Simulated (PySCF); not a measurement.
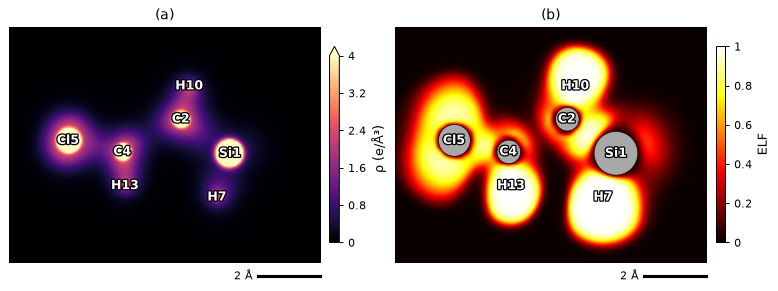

*C4H9ClSi. (a) total electron density; (b) ELF on the plane of atoms Cl5, C4 and H13. Grey discs cover the atomic cores in the ELF map.*

Geometry: GFN2-xTB.

These are results of PBE0/pcSseg-1, SCF density, gas phase, non-relativistic (PySCF 2.14.0), not measurements.

Input

```
{"job": {"kind": "nmr", "xc": "PBE0", "basis": "pcSseg-1"}, "charge": 0, "multiplicity": 1}
Si    -2.003333    -0.200969     0.152747
C     -0.335954     0.688445    -0.050649
C      0.722939     0.315979     1.007518
C      1.400246    -0.571276    -0.035672
Cl     3.167769    -0.418455    -0.168842
C      0.580586     0.094388    -1.139789
H     -1.767499    -1.639327     0.291020
H     -2.814343     0.057476    -1.036895
H     -2.657930     0.312705     1.355871
H     -0.483471     1.764862    -0.152061
H      1.347351     1.158785     1.299070
H      0.376309    -0.193148     1.905226
H      1.188323    -1.633188     0.087306
H      0.125242    -0.581112    -1.861979
H      1.149350     0.852825    -1.674784
```

Run with:

```sh
OMP_NUM_THREADS=1 python probes_run.py task.json out
```

Q: Read the bonding off the picture.

A:
- Atoms in the plane: Si, C, Cl and H.
- C–Cl (1.78 Å): the density is about 1.3 e/Å³ at the midpoint; the ELF peaks at about 0.90 between the atoms (localised, covalent bonding).
- C–Si (1.90 Å): ρ at the midpoint is about 0.92 e/Å³; the ELF peaks at about 0.95 between the atoms: a shared electron pair.
- C–H (1.09 Å): ρ is about 2 e/Å³ halfway; the ELF climbs to about 1 towards the hydrogen, as it does in any bond to H; a covalent bond by its length.
- Si–H (1.46 Å): the density is about 0.79 e/Å³ at the midpoint; the ELF climbs to about 1 towards the hydrogen.
- The ELF also peaks beside Cl5, away from the bonds: lone-pair regions.

Time and hardware: the PBE0/pcSseg-1 NMR shielding run behind this (15 atoms in its input) took 47 s of wall time on one thread of Arm Neoverse N1, with a peak memory of 0.74 GiB. The host was shared with other jobs.
